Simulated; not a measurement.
**Cr(100) / 4 layers MgO / Cr(100) under bias**

Aim: the current through Cr(100) / 4 layers MgO / Cr(100) against voltage, with the density solved under bias.

Program: an electronic-structure code. Level of theory: plane-wave DFT, PBE+D3(BJ), PAW files; relaxation of a short slab with its lowest layers held; PAW set soft_1, in the first sound run; inputs show where later runs differ. Results are calculated unless marked as measured.

### 1. The structure

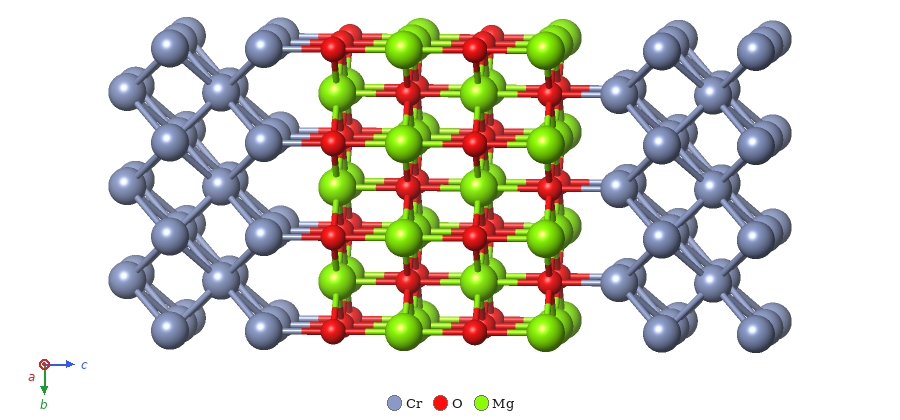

The starting structure, seen from the side, with the c axis across the page (chromium light blue, oxygen red, magnesium green). 2×3×1 cells are drawn. Some periodic images of atoms are drawn too.

The cell holds 16 atoms: 8 Cr, 4 O and 4 Mg. Its edges and angles: a = 2.884 Å, b = 2.884 Å, c = 34.434 Å, α = 90.0°, β = 90.0°, γ = 90.0°. It derives from MgO and Cr. Vacuum lies along c.

### 2. Relaxation of a short slab

The distances at the junction aren't known in advance. A short slab of four layers a side finds them cheaply; its lowest layers are held. D3(BJ) dispersion is added in case the barrier binds weakly; it also acts between the metal's atoms, where it tends to overbind.

Contents of input.yaml:

```yaml
crystal:
  lattice:
    - [2.8839, 0.0, 0.0]
    - [0.0, 2.8839, 0.0]
    - [0.0, 0.0, 34.4341145729]
  atoms:
    - { symbol: Cr, position: [0.5, 0.5, 0.1742458046] }
    - { symbol: Cr, position: [0.0, 0.0, 0.2161214276] }
    - { symbol: Cr, position: [0.5, 0.5, 0.2579970506] }
    - { symbol: Cr, position: [0.0, 0.0, 0.2998726736] }
    - { symbol: O, position: [0.0, 0.0, 0.3616940783] }
    - { symbol: Mg, position: [0.5, 0.5, 0.3616940783] }
    - { symbol: O, position: [0.5, 0.5, 0.4248570586] }
    - { symbol: Mg, position: [0.0, 0.0, 0.4248570586] }
    - { symbol: O, position: [0.0, 0.0, 0.488020039] }
    - { symbol: Mg, position: [0.5, 0.5, 0.488020039] }
    - { symbol: O, position: [0.5, 0.5, 0.5511830194] }
    - { symbol: Mg, position: [0.0, 0.0, 0.5511830194] }
    - { symbol: Cr, position: [0.5, 0.5, 0.6130044241] }
    - { symbol: Cr, position: [0.0, 0.0, 0.6548800471] }
    - { symbol: Cr, position: [0.5, 0.5, 0.6967556701] }
    - { symbol: Cr, position: [0.0, 0.0, 0.7386312931] }
kpoints:
  mp_grid: { grid: [9, 9, 1] }
hamiltonian:
  xc: pbe
  dispersion: d3bj
  pseudopotentials: { kind: paw, paw: { folder: soft_1 } }
scf:
  occupations: { method: fermi_dirac, width: 0.1 }
relax:
  f_tol: 0.03
  max_steps: 80
  constraints: [{ sites: [0, 1] }]
output:
  write_potential: true
  write_density: true
  volumetric_format: npy
```

Launch:

```sh
dft run input.yaml --threads 4 --pin off --max-ram 15360MiB --backend cpu --events-out ev --progress --plain --runs-dir out
```

Numbers of over 12 decimals in the logs are rounded to 6 here.

Output:

```text
Warning: crystal.symmetry: narrowed to the stabiliser of the relax constraints — unitary ops 16 → 8; lowered at sites 0, 1, 14, 15 (the operations that carried what is held of a site onto what its image site leaves free; the constrained walk keeps no symmetry that its constraints do not admit)
Engine: dft, x86_64-unknown-linux-gnu
Pseudopotentials: kind: paw
Pseudopotential: Cr, paw, valence charge 14, recommended cutoff 420 eV (normal), soft_1/Cr.paw
Pseudopotential: O, paw, valence charge 6, recommended cutoff 420 eV (normal), soft_1/O.paw
Pseudopotential: Mg, paw, valence charge 10, recommended cutoff 420 eV (normal), soft_1/Mg.paw
Functional definition: PBE
  parameter kappa = 0.804
  parameter beta = 0.066725
  exchange = pbe_x(kappa = kappa, mu = beta*pi^2/3)
  correlation = pbe_c(beta = beta)
Crystal: 16 atoms, lattice volume = 286.384 Å³
Basis set: ecut = 420 eV, 5583 PW (Γ), exchange–correlation on 40×40×480 points (8 copies of the dense FFT grid, shifted against one another)
Bands: 106, of which v1, the nominal top of the filled ones, is band 88 counted from 1 (87 counted from 0)
Symmetry: 8 space group operations
k-points: 15 of 81
Non-local potential: Cr, projectors of the file, l = 0: 3, l = 1: 2, l = 2: 3, l = 3: 1
Non-local potential: O, projectors of the file, l = 0: 2, l = 1: 2, l = 2: 1
Non-local potential: Mg, projectors of the file, l = 0: 3, l = 1: 2, l = 2: 1
PAW form: soft (Blöchl's): semilocal exchange-correlation on the pseudo side does not see the compensation charge
PAW one-centre angular grid: Cr, 590 points (default); XC on 64 Gauss nodes
PAW one-centre angular grid: O, 110 points (default); XC on 64 Gauss nodes
PAW one-centre angular grid: Mg, 110 points (default); XC on 64 Gauss nodes
Initial density: superposition of atomic densities (neutral atoms: chi_scale 0, normalization atom)
Initial wavefunctions: pseudopotential atomic-orbital guess
Functional: x = pbe(κ = 0.804, μ = 0.219515), c = pbe(β = 0.066725)
SCF iter   1: F=—  HF=-37018.264994 eV  |F-HF|=—  |Δ(HF+E_count)|=         —  Δρ=1.81e-1  dr2=2.24e2  ethr=3.10e-3  ⟨swp⟩=7.9  Hψ=7028  notcnv=0
preconditioner: auto → LDOS  [metal: Δε(μ)=0.102 eV  Ē_g=8.023 eV  σ=0.100 eV  W_gap=0.25  n_scr=78 (ndim 8)  ℏωp=19.6 eV  f_vac=0.346  D(μ)=10.51/eV (n_scr^D=88)  β→1.0]
SCF iter   2: F=—  HF=-37038.500332 eV  |F-HF|=—  |Δ(HF+E_count)|=    2.02e1  Δρ=2.90e-1  dr2=5.03e2  ethr=3.10e-3  ⟨swp⟩=5.8  Hψ=4869  notcnv=0  defer=1  recentre
SCF iter   3: F=—  HF=-36997.707472 eV  |F-HF|=—  |Δ(HF+E_count)|=    4.08e1  Δρ=5.54e-2  dr2=1.77e1  ethr=3.10e-3  ⟨swp⟩=4.5  Hψ=4706  notcnv=0
SCF iter   4: F=—  HF=-36996.572566 eV  |F-HF|=—  |Δ(HF+E_count)|=    1.13e0  Δρ=1.72e-2  dr2=1.88e0  ethr=3.10e-3  ⟨swp⟩=2.3  Hψ=2430  notcnv=0
SCF iter   5: F=—  HF=-36996.494252 eV  |F-HF|=—  |Δ(HF+E_count)|=   7.83e-2  Δρ=1.53e-2  dr2=2.61e0  ethr=1.07e-3  ⟨swp⟩=2.6  Hψ=2555  notcnv=0
SCF iter   6: F=—  HF=-36996.493090 eV  |F-HF|=—  |Δ(HF+E_count)|=   1.16e-3  Δρ=8.85e-3  dr2=7.97e-1  ethr=1.07e-3  ⟨swp⟩=2.2  Hψ=1860  notcnv=0
SCF iter   7: F=—  HF=-36996.477523 eV  |F-HF|=—  |Δ(HF+E_count)|=   1.56e-2  Δρ=1.80e-3  dr2=2.30e-2  ethr=4.53e-4  ⟨swp⟩=2.3  Hψ=2350  notcnv=0
SCF iter   8: F=—  HF=-36996.477065 eV  |F-HF|=—  |Δ(HF+E_count)|=   4.58e-4  Δρ=7.56e-4  dr2=2.90e-3  ethr=1.31e-5  ⟨swp⟩=2.0  Hψ=2290  notcnv=0
SCF iter   9: F=—  HF=-36996.476638 eV  |F-HF|=—  |Δ(HF+E_count)|=   4.27e-4  Δρ=3.51e-4  dr2=9.31e-4  ethr=1.65e-6  ⟨swp⟩=2.2  Hψ=2237  notcnv=0
SCF iter  10: F=—  HF=-36996.476642 eV  |F-HF|=—  |Δ(HF+E_count)|=   4.35e-6  Δρ=1.87e-4  dr2=3.33e-4  ethr=5.29e-7  ⟨swp⟩=2.1  Hψ=2095  notcnv=0  defer=1
SCF iter  11: F=—  HF=-36996.476644 eV  |F-HF|=—  |Δ(HF+E_count)|=   1.98e-6  Δρ=6.45e-5  dr2=2.94e-5  ethr=1.89e-7  ⟨swp⟩=2.0  Hψ=1949  notcnv=0
SCF iter  12: F=-36996.476639 eV  HF=-36996.476644 eV  |F-HF|=5.85e-6  |Δ(HF+E_count)|=   3.78e-7  Δρ=2.72e-5  dr2=7.83e-6  ethr=1.28e-8  ⟨swp⟩=12.7  Hψ=15253  notcnv=0
SCF 1 converged in 12 iterations: F = -36996.476639 eV  dr2 = 7.83e-6
  greatest PAW one-centre occupation: 1.000 electrons in one spin orbital (limit 2), on the Cr atom at site 1 (counted from 0), in its partial waves of l = 0
relax step   1: F+E_penalty+E_count = -36996.47663857 eV  Δ(F+E_penalty+E_count) = +0.000e0 eV  max|allowed force component| = 1.636e0 eV/Å  Δτ_max = 0.0000 Å  (12 SCF iters, dr2 threshold 2.25e-5 eV, accepted)
Initial density: handed on by an earlier stage of this run
Initial wavefunctions: those handed on with the density
SCF iter   1: F=—  HF=-36997.241149 eV  |F-HF|=—  |Δ(HF+E_count)|=         —  Δρ=4.16e-2  dr2=2.48e1  ethr=3.10e-3  ⟨swp⟩=4.7  Hψ=3693  notcnv=0
preconditioner: auto → LDOS  [metal: Δε(μ)=0.007 eV  Ē_g=6.210 eV  σ=0.100 eV  W_gap=0.02  n_scr=78 (ndim 8)  ℏωp=19.6 eV  f_vac=0.355  D(μ)=14.00/eV (n_scr^D=124)  β→1.0]
SCF iter   2: F=—  HF=-36997.015194 eV  |F-HF|=—  |Δ(HF+E_count)|=   2.26e-1  Δρ=2.22e-2  dr2=2.29e0  ethr=3.10e-3  ⟨swp⟩=2.0  Hψ=2056  notcnv=0
SCF iter   3: F=—  HF=-36996.959386 eV  |F-HF|=—  |Δ(HF+E_count)|=   5.58e-2  Δρ=1.32e-2  dr2=8.29e-1  ethr=1.30e-3  ⟨swp⟩=2.2  Hψ=2083  notcnv=0
SCF iter   4: F=—  HF=-36996.937155 eV  |F-HF|=—  |Δ(HF+E_count)|=   2.22e-2  Δρ=1.40e-3  dr2=8.69e-3  ethr=4.71e-4  ⟨swp⟩=2.3  Hψ=2011  notcnv=0
SCF iter   5: F=—  HF=-36996.935876 eV  |F-HF|=—  |Δ(HF+E_count)|=   1.28e-3  Δρ=6.59e-4  dr2=6.69e-3  ethr=4.94e-6  ⟨swp⟩=3.0  Hψ=2354  notcnv=0
SCF iter   6: F=—  HF=-36996.935951 eV  |F-HF|=—  |Δ(HF+E_count)|=   7.49e-5  Δρ=2.46e-4  dr2=6.81e-4  ethr=3.80e-6  ⟨swp⟩=1.3  Hψ=1594  notcnv=0
SCF iter   7: F=-36996.935960 eV  HF=-36996.935999 eV  |F-HF|=3.87e-5  |Δ(HF+E_count)|=   4.75e-5  Δρ=8.16e-5  dr2=6.72e-5  ethr=5.68e-8  ⟨swp⟩=12.1  Hψ=15119  notcnv=0
SCF 2 converged in 7 iterations: F = -36996.935960 eV  dr2 = 6.72e-5
  greatest PAW one-centre occupation: 1.000 electrons in one spin orbital (limit 2), on the Cr atom at site 14 (counted from 0), in its partial waves of l = 0
relax step   2: F+E_penalty+E_count = -36996.93595998 eV  Δ(F+E_penalty+E_count) = -4.593e-1 eV  max|allowed force component| = 1.318e0 eV/Å  Δτ_max = 0.1911 Å  (7 SCF iters, dr2 threshold 1.00e-4 eV, accepted)
SCF iter   1: F=—  HF=-36997.584930 eV  |F-HF|=—  |Δ(HF+E_count)|=         —  Δρ=4.41e-2  dr2=2.30e1  ethr=3.10e-3  ⟨swp⟩=5.0  Hψ=3834  notcnv=0
preconditioner: auto → LDOS  [metal: Δε(μ)=0.076 eV  Ē_g=6.183 eV  σ=0.100 eV  W_gap=0.18  n_scr=78 (ndim 8)  ℏωp=19.6 eV  f_vac=0.361  D(μ)=11.42/eV (n_scr^D=96)  β→1.0]
[...]
SCF 3 converged in 8 iterations: F = -36997.236291 eV  dr2 = 6.37e-5
  Residual-converged pass: ⟨swp⟩=1.0  Hψ=1650  notcnv=0  max |occ|·‖R‖ = 7.1e-9 eV (tolerance 1.0e-8 eV)  dr2=6.37e-5  dr2_onsite=1.59e-6  max |Δocc| = 1.7e-11
  greatest PAW one-centre occupation: 1.000 electrons in one spin orbital (limit 2), on the Cr atom at site 2 (counted from 0), in its partial waves of l = 0
relax step   3: F+E_penalty+E_count = -36997.23629095 eV  Δ(F+E_penalty+E_count) = -3.003e-1 eV  max|allowed force component| = 5.655e-1 eV/Å  Δτ_max = 0.1924 Å  (8 SCF iters, dr2 threshold 1.00e-4 eV, accepted)
[...]
relax step   4: F+E_penalty+E_count = -36997.32255947 eV  Δ(F+E_penalty+E_count) = -8.627e-2 eV  max|allowed force component| = 1.730e-1 eV/Å  Δτ_max = 0.2000 Å  (9 SCF iters, dr2 threshold 5.88e-5 eV, accepted)
[...]
relax step   5: F+E_penalty+E_count = -36997.36548339 eV  Δ(F+E_penalty+E_count) = -4.292e-2 eV  max|allowed force component| = 5.414e-2 eV/Å  Δτ_max = 0.2000 Å  (11 SCF iters, dr2 threshold 2.80e-6 eV, accepted)
[...]
relax step   6: F+E_penalty+E_count = -36997.37228692 eV  Δ(F+E_penalty+E_count) = -6.804e-3 eV  max|allowed force component| = 7.857e-2 eV/Å  Δτ_max = 0.1439 Å  (12 SCF iters, accepted)
[...]
relax step   7: F+E_penalty+E_count = -36997.37362765 eV  Δ(F+E_penalty+E_count) = -1.341e-3 eV  max|allowed force component| = 3.163e-2 eV/Å  Δτ_max = 0.0244 Å  (9 SCF iters, accepted)
SCF iter   1: F=—  HF=-36997.374536 eV  |F-HF|=—  |Δ(HF+E_count)|=         —  Δρ=1.66e-3  dr2=3.98e-2  ethr=5.70e-5  ⟨swp⟩=2.2  Hψ=2372  notcnv=0
preconditioner: auto → LDOS  [metal: Δε(μ)=0.015 eV  Ē_g=6.206 eV  σ=0.100 eV  W_gap=0.04  n_scr=78 (ndim 8)  ℏωp=19.6 eV  f_vac=0.375  D(μ)=13.57/eV (n_scr^D=116)  β→1.0]
SCF iter   2: F=—  HF=-36997.374130 eV  |F-HF|=—  |Δ(HF+E_count)|=   4.06e-4  Δρ=1.06e-3  dr2=4.58e-3  ethr=2.26e-5  ⟨swp⟩=1.2  Hψ=1833  notcnv=0
SCF iter   3: F=—  HF=-36997.373987 eV  |F-HF|=—  |Δ(HF+E_count)|=   1.43e-4  Δρ=6.40e-4  dr2=1.85e-3  ethr=2.60e-6  ⟨swp⟩=2.0  Hψ=2024  notcnv=0
SCF iter   4: F=—  HF=-36997.373932 eV  |F-HF|=—  |Δ(HF+E_count)|=   5.54e-5  Δρ=7.02e-5  dr2=2.44e-5  ethr=1.05e-6  ⟨swp⟩=1.9  Hψ=1674  notcnv=0
SCF iter   5: F=—  HF=-36997.373793 eV  |F-HF|=—  |Δ(HF+E_count)|=   1.38e-4  Δρ=2.00e-5  dr2=4.38e-6  ethr=1.39e-8  ⟨swp⟩=3.0  Hψ=3149  notcnv=0
SCF iter   6: F=—  HF=-36997.373794 eV  |F-HF|=—  |Δ(HF+E_count)|=   1.21e-6  Δρ=1.49e-5  dr2=1.79e-6  ethr=2.49e-9  ⟨swp⟩=2.0  Hψ=2068  notcnv=0
SCF iter   7: F=—  HF=-36997.373795 eV  |F-HF|=—  |Δ(HF+E_count)|=   3.18e-7  Δρ=5.70e-6  dr2=1.71e-7  ethr=1.02e-9  ⟨swp⟩=2.0  Hψ=2004  notcnv=0
SCF iter   8: F=-36997.373795 eV  HF=-36997.373795 eV  |F-HF|=3.09e-8  |Δ(HF+E_count)|=   4.18e-8  Δρ=2.92e-6  dr2=4.67e-8  ethr=5.68e-11  ⟨swp⟩=11.0  Hψ=11491  notcnv=0
SCF 8 converged in 8 iterations: F = -36997.373795 eV  dr2 = 4.67e-8
relax step   8: F+E_penalty+E_count = -36997.37379482 eV  Δ(F+E_penalty+E_count) = -1.672e-4 eV  max|allowed force component| = 1.980e-3 eV/Å  Δτ_max = 0.0058 Å  (8 SCF iters, accepted)
NSCF: frozen V_eff on 15 k-points
the band table was solved once a step of the walk had ended and its energy, with any forces and stress, was formed, with the checks that follow a solve (6919 applications of the Hamiltonian). They found nothing against the state; the energy, forces and stress were not computed again (output.eigenvalues in the input reference)
WARN: The output density's exchange-correlation potential varies sharply where the density is thin. Do not read a vacuum level from v_tot or v_xc, or from such a field of the output density. On a cell that repeats whose density bears no net charge and no dipole along the vacuum's axis use v_es (v_loc + v_h of the components); under efield.dipole_correction with no amplitude use v_es + v_field, which holds any externa [...]
SCF converged after 8 iterations
Free energy (F): -36997.373795 eV
Harris-Foulkes:  -36997.373795 eV  (|F-HF|=3.09e-8)
Internal energy: -36996.934798 eV  (E = F + TS)
E sigma→0 (E₀):  -36997.154296 eV
Entropy (-TS):   -0.438997 eV (-27.437 meV/atom)
Fermi energy:    7.611542 eV
--- Per-component energies (eV) ---
  E_band       = -3863.550817
  E_kinetic    = 3403.715499
  E_local      = -310000.849276  (includes V_loc(G=0)·N_el)
  E_nonlocal   = 1332.655303
  E_hartree    = 152802.992510
  E_xc         = -1328.487570
  E_vxc        = -1694.199868  (∫ρ·V_xc dr)
  E_paw        = -11607.934397  (= ΣΔE_a)
  E_vpaw       = -2510.882447  (= ΣTr[D̂ρ^β])
  E_aug_tail   = 0.008718  (compensation charges beyond the density's cutoff)
  E_ewald      = 128406.446546
  E_disp       = -5.482131  (pairwise vdW)
  E_smearing   = -0.438997  (= −TS)
  E_closure    = 0.000000  (closes the sum)
  Σ components = -36997.373795   (vs F -36997.373795, Δ=0.00e0)
--- Forces (eV/Å), atoms counted from 1 ---
  atom   1  Cr    -0.00000000     0.00000000     1.85213026
  atom   2  Cr     0.00000000     0.00000000    -1.85531446
  atom   3  Cr    -0.00000000     0.00000000     0.00051934
  atom   4  Cr     0.00000000     0.00000000    -0.00034449
  atom   5  O      0.00000000     0.00000000    -0.00092800
  atom   6  Mg    -0.00000000     0.00000000     0.00097312
  atom   7  O     -0.00000000     0.00000000     0.00079252
  atom   8  Mg    -0.00000000     0.00000000    -0.00037585
  atom   9  O      0.00000000     0.00000000     0.00003827
  atom  10  Mg     0.00000000     0.00000000     0.00057206
  atom  11  O      0.00000000     0.00000000    -0.00167168
  atom  12  Mg     0.00000000     0.00000000     0.00198000
  atom  13  Cr    -0.00000000     0.00000000     0.00094754
  atom  14  Cr     0.00000000     0.00000000    -0.00112061
  atom  15  Cr     0.00000000     0.00000000     0.00153577
  atom  16  Cr    -0.00000000     0.00000000     0.00041729
  max |Σ_I F_I| component: 1.51e-4 eV/Å
--- Band table (eV; the first three rows and the last of 15) ---
  k-point 0: bands = [... 84 lower, 7.3967, 7.3967, 7.4384, 7.4556, 7.4556, 7.5042, 7.8922, 7.9619, ... 14 higher]
  k-point 1: bands = [... 84 lower, 7.3518, 7.4390, 7.4865, 7.5075, 7.6182, 7.6532, 7.7328, 7.9342, ... 14 higher]
  k-point 2: bands = [... 84 lower, 7.1305, 7.3771, 7.3912, 7.4761, 7.5350, 7.6313, 8.0916, 8.2715, ... 14 higher]
  k-point 14: bands = [... 84 lower, 7.8804, 8.1233, 8.2501, 8.3291, 8.4976, 8.6621, 8.7201, 8.7934, ... 14 higher]
--- Relaxed structure (8 steps of the walk, 8 accepted, 0 SCFs on fresh bases) ---
  F+E_penalty+E_count = -36997.37379482 eV   max|allowed force component| = 1.980e-3 eV/Å
  atoms:
    - { symbol: Cr, position: [0.5, 0.5, 0.174246] }
    - { symbol: Cr, position: [0.0, 0.0, 0.216121] }
    - { symbol: Cr, position: [0.5, 0.5, 0.259031] }
    - { symbol: Cr, position: [0, 0.0, 0.294206] }
    - { symbol: O, position: [0, 0.0, 0.354550] }
    - { symbol: Mg, position: [0.5, 0.5, 0.352478] }
    - { symbol: O, position: [0.5, 0.5, 0.415835] }
    - { symbol: Mg, position: [0, 0.0, 0.416250] }
    - { symbol: O, position: [0, 0.0, 0.478442] }
    - { symbol: Mg, position: [0.5, 0.5, 0.478207] }
    - { symbol: O, position: [0.5, 0.5, 0.539778] }
    - { symbol: Mg, position: [0, 0.0, 0.541971] }
    - { symbol: Cr, position: [0.5, 0.5, 0.600302] }
    - { symbol: Cr, position: [0, 0.0, 0.633193] }
    - { symbol: Cr, position: [0.5, 0.5, 0.679975] }
    - { symbol: Cr, position: [0, 0.0, 0.712658] }
```

It took 72 s on 4 threads of Intel Xeon Platinum 8488C (Sapphire Rapids), shared host; peak memory 1.2 GiB; 4.7 min of CPU time.

This run has no spin polarisation, although Cr can carry a moment.

The steps of the relaxation:

```csv
step,energy less that of the first step (eV),largest force component (eV/Å)
1,0.0000,1.6355
2,-0.4593,1.3182
3,-0.7597,0.5655
4,-0.8459,0.1730
5,-0.8888,0.0541
6,-0.8956,0.0786
7,-0.8970,0.0316
8,-0.8972,0.0020
```

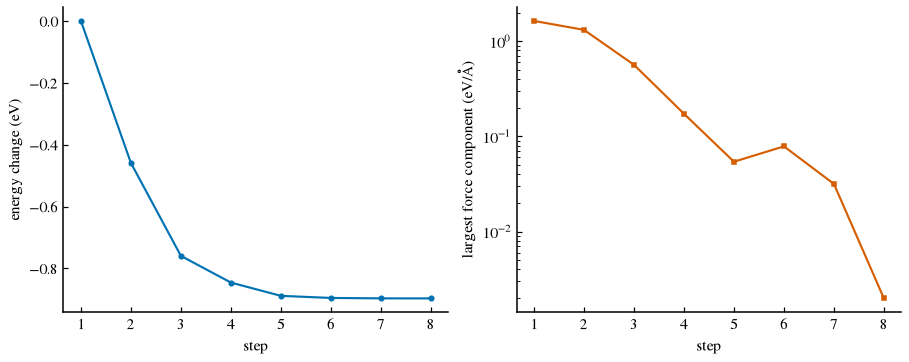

Energy and largest force along the relaxation.

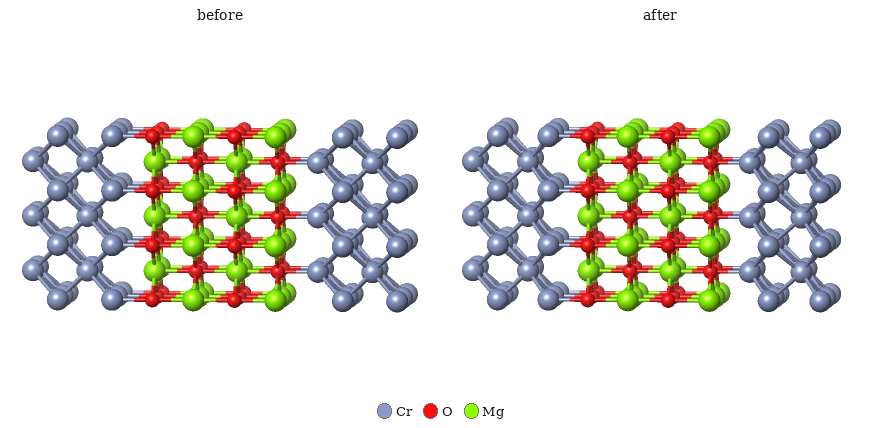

The structure before and after the relaxation, drawn at the same scale.

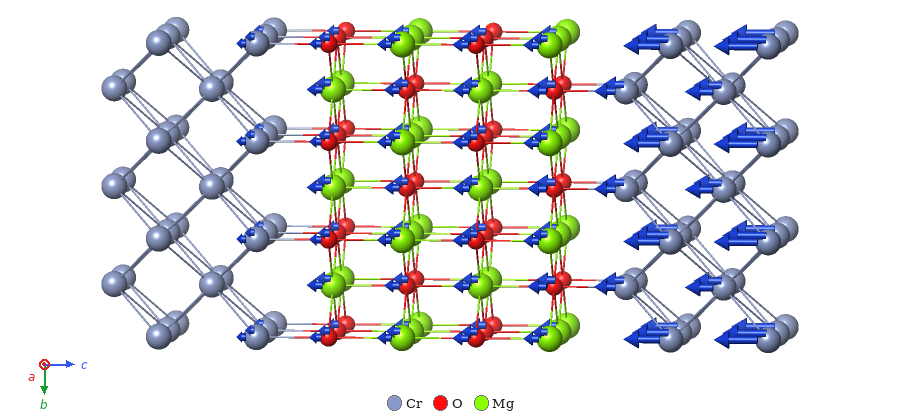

Displacements in the relaxation, exaggerated; the longest in the cell stands for 0.89 Å. 2×3×1 cells are drawn. Some periodic images of atoms are drawn too.

The atoms that moved most (Å):

```csv
atom,dx,dy,dz,length
Cr16,0.000,0.000,-0.894,0.894
Cr14,0.000,0.000,-0.747,0.747
Cr15,0.000,0.000,-0.578,0.578
Cr13,0.000,0.000,-0.437,0.437
O11,0.000,0.000,-0.393,0.393
Mg10,0.000,0.000,-0.338,0.338
O9,0.000,0.000,-0.330,0.330
Mg6,0.000,0.000,-0.317,0.317
```

This step gave:

```yaml
free_energy: -36997.3738 eV
energy_at_zero_smearing: -36997.1543 eV
fermi_energy: 7.612 eV
```

One spacing between layers goes from 1.44 Å at the start to 1.13 Å. The largest force component on a free atom ends at 0.0020 eV/Å, under the tolerance of 0.03, after 8 steps.

[end of part 1 of 2]

[Logs are printed without paths, hosts, clocks, repeated set-up lines and the standing remarks that a program may print on its own settings, such as how far it seeks lower states.]

[Hosts, paths, dates, database ids (printed as entryN), source tags and the programs' standing remarks are cut or masked in the printed files.]
